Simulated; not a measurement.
**Single-point calculation, with input and output: In**

System: In (Pm-3m, 3 atoms in the cell).
Method: DFT, PBE, plane waves, PAW.

The structure was made by a generator, so it may or may not be a known phase.

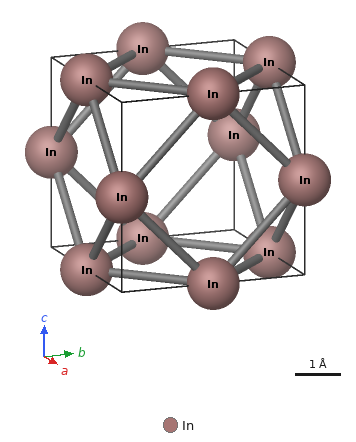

Figure 1. The structure (ball-and-stick view of the cell of the calculation, seen slightly off an axis). An atom can appear more than once, as a periodic image. Near neighbours in the periodic cell (some may lie outside the picture): In has 8 In at 3.08 Å.

Input file:
```yaml
crystal:
  lattice:
    - [4.3626338635, 0.0, 0.0]
    - [0.0, 4.3626338635, 0.0]
    - [0.0, 0.0, 4.3626338635]
  atoms:
    - { symbol: In, position: [0.5, 0.0, 0.0] }
    - { symbol: In, position: [0.0, 0.5, 0.0] }
    - { symbol: In, position: [0.0, 0.0, 0.5] }
basis:
  ecutwfc: 420
kpoints:
  mp_grid: { grid: [10, 10, 10] }
hamiltonian:
  xc: pbe
scf:
  occupations: { method: fixed }
  max_iter: 50
output:
  forces: true
  eigenvalues: true
  stress: true
```

Run on 1 thread of Intel Xeon @ 2.50GHz (Skylake/Cascade Lake), 189 GiB of memory available, shared host.

Launched with:
```bash
dft run input.yaml --threads 1 --pin off --max-ram 2560MiB --backend cpu --events-out ev --progress --plain --runs-dir out
```

Log:
```
Error: inconsistent input (scf.occupations.method, magnetization): a σ = 0 step fill (method: fixed, or a smearing width below the step floor) cannot realise an odd electron count (39) without a locked total moment — the per-k integer fill puts the same N_el/2 bands in each spin channel; set magnetization.spin_polarized: true with magnetization.spin_locking.lock_magnetization: hard and an odd magnetization.initial_magnetization (the unpaired electron then fills one channel), or use a smearing method with a finite width, such as fermi_dirac
```

Outcome:

- outcome: refused by the program
- space group (tolerance 0.01 Å): Pm-3m (221)

What went wrong:

This input holds a deliberate fault: fixed occupations whatever the gap (`scf.occupations`). Fixed occupations are valid only where a gap stays open. The program refused the input: “inconsistent input (scf.occupations.method, magnetization): a σ = 0 step fill (method: fixed, or a smearing width below the step floor) cannot realise an odd electron count (39) without a locked total moment — the per-k integer fill puts the same N_el/2 bands in each spin channel …”

Time and hardware: the run behind this (3 atoms in its input) lasted 0.15 s of wall time on one thread of Intel Xeon at 2.5 GHz (Skylake/Cascade Lake). The machine was shared, so the time is rough. The program was a development build.
